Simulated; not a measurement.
# C6H5NO2S: geometry at several levels

Wanted for C6H5NO2S: geometry at several levels.

Program: an electronic-structure code. Level of theory: the levels named in each step. These are calculated values, not measurements.

## Step 1: The system as given

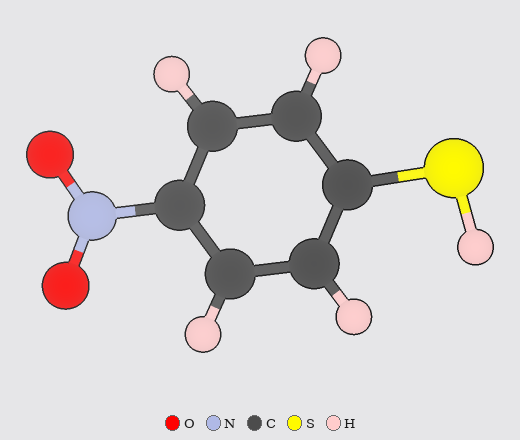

The starting structure, seen from a chosen angle (oxygen red, nitrogen light blue, carbon dark grey, sulfur yellow, hydrogen pink).

Structure file:

```xyz
15

O     2.9428   -1.4300   -0.2092
N     2.5125   -0.3086   -0.0317
O     3.2020    0.6768    0.1318
C     1.0873   -0.1352   -0.0146
C     0.5520    1.1370    0.1698
C    -0.8144    1.2996    0.1868
C    -1.6511    0.1950    0.0192
S    -3.3844    0.4649    0.0532
C    -1.1084   -1.0756   -0.1673
C     0.2593   -1.2403   -0.1845
H     1.2190    1.9756    0.2971
H    -1.2498    2.2765    0.3276
H    -3.7396   -0.8062   -0.1382
H    -1.7566   -1.9293   -0.2973
H     0.7028   -2.2141   -0.3253
```

## Step 2: A rough first relaxation, PBE-D4/def2-SVP

File input.yaml:

```yaml
crystal:
  periodic: [false, false, false]
  atoms:
    - { symbol: O, position_ang: [2.94276, -1.43001, -0.20916] }
    - { symbol: "N", position_ang: [2.51249, -0.30863, -0.0317] }
    - { symbol: O, position_ang: [3.20204, 0.67681, 0.13184] }
    - { symbol: C, position_ang: [1.0873, -0.13518, -0.01458] }
    - { symbol: C, position_ang: [0.55204, 1.13699, 0.16975] }
    - { symbol: C, position_ang: [-0.81439, 1.29962, 0.18681] }
    - { symbol: C, position_ang: [-1.65113, 0.195, 0.01924] }
    - { symbol: S, position_ang: [-3.38439, 0.46494, 0.05316] }
    - { symbol: C, position_ang: [-1.10839, -1.07557, -0.16729] }
    - { symbol: C, position_ang: [0.25927, -1.24033, -0.18445] }
    - { symbol: H, position_ang: [1.21902, 1.97558, 0.29709] }
    - { symbol: H, position_ang: [-1.24983, 2.27651, 0.32763] }
    - { symbol: H, position_ang: [-3.73961, -0.80622, -0.13821] }
    - { symbol: H, position_ang: [-1.75662, -1.92935, -0.29732] }
    - { symbol: H, position_ang: [0.70281, -2.21406, -0.32531] }
basis:
  gaussian: { orbitals: def2-SVP }
hamiltonian:
  xc: pbe
  dispersion: d4
relax:
  f_tol: 0.03
  max_steps: 200
```

Command:

```
dft run input.yaml --threads 4 --pin off --max-ram 10240MiB --backend cpu --events-out ev --progress --plain --runs-dir out
```

Output, shortened:

```text
Warning: RAYON_NUM_THREADS=4 ignored (pool sized by the plan → 4); use --threads N
[...]
Functional definition: PBE
[...]
1901 factors; their error is unknown
[...]
mean field -22690.05027615 eV, -833.8439677801 hartree, gradient 3.4e-5 eV, S^2 0.000000; 0 other end points of the search recorded, 0 dependent functions left out
[...]
reference -22690.05030676 eV, -833.8439689048 hartree; 40, 40 occupied and 129, 129 virtual orbitals, 1901 factors
relax step   1: F+E_penalty+E_count = -22690.54593403 eV  Δ(F+E_penalty+E_count) = +0.000e0 eV  max|allowed force component| = 1.546e0 eV/Å  Δτ_max = 0.0000 Å  (37 SCF iters, accepted)
[...]
relax step   3: F+E_penalty+E_count = -22690.68911237 eV  Δ(F+E_penalty+E_count) = -1.398e-2 eV  max|allowed force component| = 1.835e-1 eV/Å  Δτ_max = 0.0195 Å  (37 SCF iters, accepted)
[...]
relax step   4: F+E_penalty+E_count = -22690.68977547 eV  Δ(F+E_penalty+E_count) = -6.631e-4 eV  max|allowed force component| = 6.098e-3 eV/Å  Δτ_max = 0.0052 Å  (37 SCF iters, accepted)
1901 factors; their error is unknown
[...]
mean field -22690.20114514 eV, -833.8495121130 hartree, gradient 1.7e-5 eV, S^2 0.000000; 1 other end points of the search recorded, 0 dependent functions left out
[...]
reference -22690.20117622 eV, -833.8495132555 hartree; 40, 40 occupied and 129, 129 virtual orbitals, 1901 factors
Total energy: -22690.68980656 eV, -833.8674700891 hartree
Atom 0 at     2.988826    -1.451084    -0.206630 Å, force     0.003153     0.005294     0.002637 eV/Å
Atom 1 at     2.555612    -0.310437    -0.033052 Å, force     0.001031    -0.000260    -0.001459 eV/Å
Atom 2 at     3.249119     0.695614     0.126202 Å, force     0.002553    -0.005291    -0.001170 eV/Å
Atom 3 at     1.090186    -0.135297    -0.014799 Å, force    -0.001492    -0.001344     0.000094 eV/Å
Atom 4 at     0.554772     1.147139     0.173022 Å, force    -0.001797    -0.003829     0.000177 eV/Å
Atom 5 at    -0.831047     1.309901     0.189247 Å, force    -0.001313     0.001160    -0.000089 eV/Å
Atom 6 at    -1.684503     0.193335     0.018960 Å, force     0.006098     0.000043    -0.001205 eV/Å
Atom 7 at    -3.425477     0.487686     0.053312 Å, force    -0.002727    -0.003428    -0.000492 eV/Å
Atom 8 at    -1.120959    -1.090182    -0.168695 Å, force    -0.001278    -0.001086     0.000445 eV/Å
Atom 9 at     0.265475    -1.255466    -0.185962 Å, force    -0.000325     0.003971     0.000589 eV/Å
Atom 10 at     1.240120     1.995214     0.303334 Å, force    -0.000781    -0.001173    -0.001041 eV/Å
Atom 11 at    -1.261061     2.312213     0.335092 Å, force    -0.001942     0.000495     0.001430 eV/Å
Atom 12 at    -3.804732    -0.805852    -0.140290 Å, force     0.001547     0.003425     0.000343 eV/Å
Atom 13 at    -1.772855    -1.966494    -0.302306 Å, force    -0.003681     0.000385     0.000148 eV/Å
Atom 14 at     0.729894    -2.240189    -0.329933 Å, force     0.000954     0.001639    -0.000406 eV/Å
Dipole moment:    -0.948953    -0.066768    -0.014862 e Å
```

Wall time 15 s (4 threads of Arm Neoverse V1, shared host); peak memory 0.26 GiB.

Relaxation path:

| step | E - E(step 1) (eV) | largest force component (eV/Å) |
| --- | --- | --- |
| 1 | 0.0000 | 1.5462 |
| 2 | -0.1292 | 0.4339 |
| 3 | -0.1432 | 0.1835 |
| 4 | -0.1438 | 0.0061 |

Step 1 is the start.

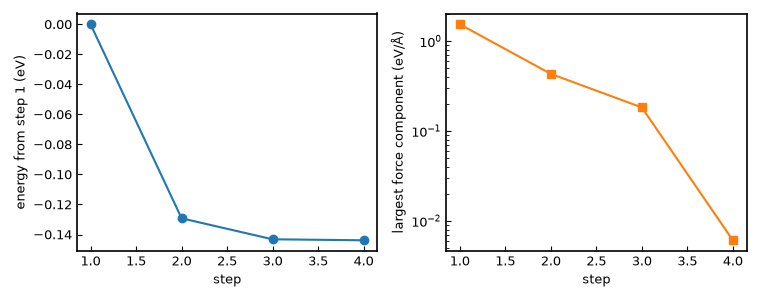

Energy and largest force along the relaxation.

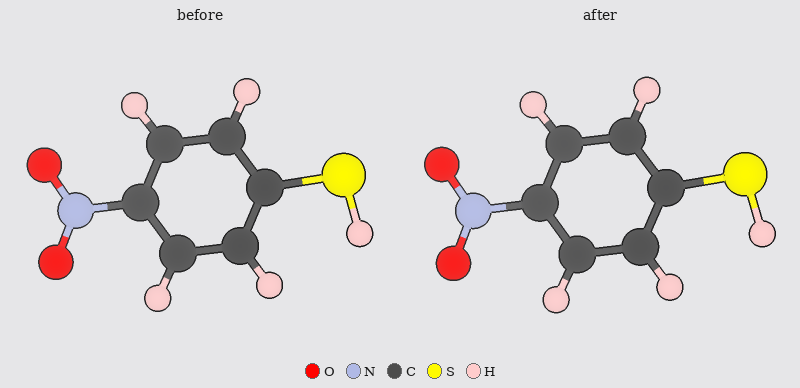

Before and after, at one scale.

Before: Bond lengths (14 of 15 bonds, heavy atoms first): O1–N2 1.214 Å, N2–O3 1.214 Å, N2–C4 1.436 Å, C4–C5 1.392 Å, C5–C6 1.376 Å, C6–C7 1.396 Å, C7–S8 1.754 Å, C7–C9 1.394 Å, C4–C10 1.391 Å, C9–C10 1.378 Å, C5–H11 1.079 Å, C6–H12 1.079 Å, S8–H13 1.334 Å, C9–H14 1.080 Å. Angles (14 of 22 angles, heavy atoms first): O1–N2–O3 124.6°, O1–N2–C4 117.7°, O3–N2–C4 117.7°, N2–C4–C5 119.6°, N2–C4–C10 119.6°, C5–C4–C10 120.9°, C4–C5–C6 119.4°, C5–C6–C7 120.0°, C6–C7–S8 117.9°, C6–C7–C9 120.3°, S8–C7–C9 121.8°, C7–C9–C10 119.8°, C4–C10–C9 119.6°, C4–C5–H11 119.2°.

After: Bond lengths (14 of 15 bonds, heavy atoms first): O1–N2 1.232 Å, N2–O3 1.232 Å, N2–C4 1.476 Å, C4–C5 1.402 Å, C5–C6 1.395 Å, C6–C7 1.416 Å, C7–S8 1.766 Å, C7–C9 1.414 Å, C4–C10 1.402 Å, C9–C10 1.396 Å, C5–H11 1.098 Å, C6–H12 1.100 Å, S8–H13 1.362 Å, C9–H14 1.100 Å. Angles (14 of 22 angles, heavy atoms first): O1–N2–O3 125.2°, O1–N2–C4 117.4°, O3–N2–C4 117.4°, N2–C4–C5 119.3°, N2–C4–C10 119.2°, C5–C4–C10 121.5°, C4–C5–C6 119.2°, C5–C6–C7 120.4°, C6–C7–S8 117.4°, C6–C7–C9 119.4°, S8–C7–C9 123.1°, C7–C9–C10 120.3°, C4–C10–C9 119.2°, C4–C5–H11 118.9°.

## Step 3: Relaxation, HF/STO-3G

File input.yaml:

```yaml
crystal:
  periodic: [false, false, false]
  atoms:
    - { symbol: O, position_ang: [2.98882552, -1.4510835, -0.20663049] }
    - { symbol: "N", position_ang: [2.5556117, -0.31043671, -0.03305243] }
    - { symbol: O, position_ang: [3.24911876, 0.69561359, 0.12620168] }
    - { symbol: C, position_ang: [1.09018559, -0.13529692, -0.01479924] }
    - { symbol: C, position_ang: [0.55477162, 1.14713882, 0.17302244] }
    - { symbol: C, position_ang: [-0.83104677, 1.30990085, 0.18924659] }
    - { symbol: C, position_ang: [-1.68450276, 0.19333451, 0.01896016] }
    - { symbol: S, position_ang: [-3.42547691, 0.48768593, 0.0533124] }
    - { symbol: C, position_ang: [-1.12095873, -1.09018171, -0.16869503] }
    - { symbol: C, position_ang: [0.2654754, -1.25546615, -0.18596244] }
    - { symbol: H, position_ang: [1.24012019, 1.99521397, 0.30333363] }
    - { symbol: H, position_ang: [-1.26106064, 2.31221253, 0.33509238] }
    - { symbol: H, position_ang: [-3.80473168, -0.80585226, -0.14029009] }
    - { symbol: H, position_ang: [-1.77285494, -1.96649381, -0.30230617] }
    - { symbol: H, position_ang: [0.72989364, -2.24018915, -0.32993337] }
basis:
  gaussian: { orbitals: STO-3G }
hamiltonian:
  xc: hf
relax:
  f_tol: 0.004
  max_steps: 150
```

Command:

```
dft run input.yaml --threads 4 --pin off --max-ram 10240MiB --backend cpu --events-out ev --progress --plain --runs-dir out
```

Output, shortened:

```text
Warning: RAYON_NUM_THREADS=4 ignored (pool sized by the plan → 4); use --threads N
[...]
Functional definition: HF
[...]
902 factors; integrals over basis functions are off by at most 1.6e-5 eV
[...]
mean field -22361.52066923 eV, -821.7707274111 hartree, gradient 2.4e-5 eV, S^2 0.000000; 0 other end points of the search recorded, 0 dependent functions left out
[...]
reference -22361.52066923 eV, -821.7707274111 hartree; 40, 40 occupied and 19, 19 virtual orbitals, 902 factors
relax step   1: F+E_penalty+E_count = -22361.52066923 eV  Δ(F+E_penalty+E_count) = +0.000e0 eV  max|allowed force component| = 4.093e0 eV/Å  Δτ_max = 0.0000 Å  (40 SCF iters, accepted)
[...]
relax step   6: F+E_penalty+E_count = -22361.82945259 eV  Δ(F+E_penalty+E_count) = -2.957e-5 eV  max|allowed force component| = 6.284e-3 eV/Å  Δτ_max = 0.0018 Å  (35 SCF iters, accepted)
[...]
Atom 5 at    -0.834243     1.294217     0.187373 Å, force     0.001727     0.001252     0.000166 eV/Å
Atom 6 at    -1.683669     0.195189     0.019309 Å, force    -0.000142    -0.002028    -0.000334 eV/Å
Atom 7 at    -3.425364     0.472319     0.051174 Å, force    -0.000021     0.000313     0.000074 eV/Å
Atom 8 at    -1.123423    -1.070489    -0.165978 Å, force    -0.000944     0.000421     0.000074 eV/Å
Atom 9 at     0.249915    -1.239628    -0.183788 Å, force     0.000500     0.001296    -0.000184 eV/Å
Atom 10 at     1.208216     1.978817     0.300258 Å, force     0.000074    -0.000162     0.000019 eV/Å
Atom 11 at    -1.256139     2.280481     0.331811 Å, force    -0.000042    -0.000269    -0.000036 eV/Å
Atom 12 at    -3.770510    -0.798292    -0.139701 Å, force     0.000035     0.000007    -0.000010 eV/Å
Atom 13 at    -1.762693    -1.933727    -0.297813 Å, force     0.000159     0.000124     0.000001 eV/Å
Atom 14 at     0.698654    -2.215816    -0.326653 Å, force    -0.000227    -0.000050    -0.000049 eV/Å
Dipole moment:    -0.879825    -0.046477    -0.011656 e Å
```

Wall time 8.2 s (4 threads of Arm Neoverse V1, shared host); peak memory 0.15 GiB.

The steps of the relaxation:

| step | energy from step 1 (eV) | largest force component (eV/Å) |
| --- | --- | --- |
| 1 | 0.0000 | 4.0928 |
| 2 | -0.3058 | 0.3224 |
| 3 | -0.3085 | 0.0935 |
| 4 | -0.3087 | 0.0316 |
| 5 | -0.3088 | 0.0286 |
| 6 | -0.3088 | 0.0063 |
| 7 | -0.3088 | 0.0034 |

Step 1 is the start.

Before: Bond lengths (14 of 15 bonds, heavy atoms first): O1–N2 1.232 Å, N2–O3 1.232 Å, N2–C4 1.476 Å, C4–C5 1.402 Å, C5–C6 1.395 Å, C6–C7 1.416 Å, C7–S8 1.766 Å, C7–C9 1.414 Å, C4–C10 1.402 Å, C9–C10 1.396 Å, C5–H11 1.098 Å, C6–H12 1.100 Å, S8–H13 1.362 Å, C9–H14 1.100 Å. Angles (14 of 22 angles, heavy atoms first): O1–N2–O3 125.2°, O1–N2–C4 117.4°, O3–N2–C4 117.4°, N2–C4–C5 119.3°, N2–C4–C10 119.2°, C5–C4–C10 121.5°, C4–C5–C6 119.2°, C5–C6–C7 120.4°, C6–C7–S8 117.4°, C6–C7–C9 119.4°, S8–C7–C9 123.1°, C7–C9–C10 120.3°, C4–C10–C9 119.2°, C4–C5–H11 118.9°.

After: Bond lengths (14 of 15 bonds, heavy atoms first): O1–N2 1.279 Å, N2–O3 1.279 Å, N2–C4 1.504 Å, C4–C5 1.388 Å, C5–C6 1.381 Å, C6–C7 1.399 Å, C7–S8 1.764 Å, C7–C9 1.396 Å, C4–C10 1.386 Å, C9–C10 1.384 Å, C5–H11 1.084 Å, C6–H12 1.082 Å, S8–H13 1.330 Å, C9–H14 1.082 Å. Angles (14 of 22 angles, heavy atoms first): O1–N2–O3 124.0°, O1–N2–C4 118.0°, O3–N2–C4 118.0°, N2–C4–C5 119.3°, N2–C4–C10 119.2°, C5–C4–C10 121.5°, C4–C5–C6 118.9°, C5–C6–C7 120.8°, C6–C7–S8 118.3°, C6–C7–C9 119.0°, S8–C7–C9 122.7°, C7–C9–C10 120.7°, C4–C10–C9 119.0°, C4–C5–H11 119.4°.

(Continued in part 2 of 2.)
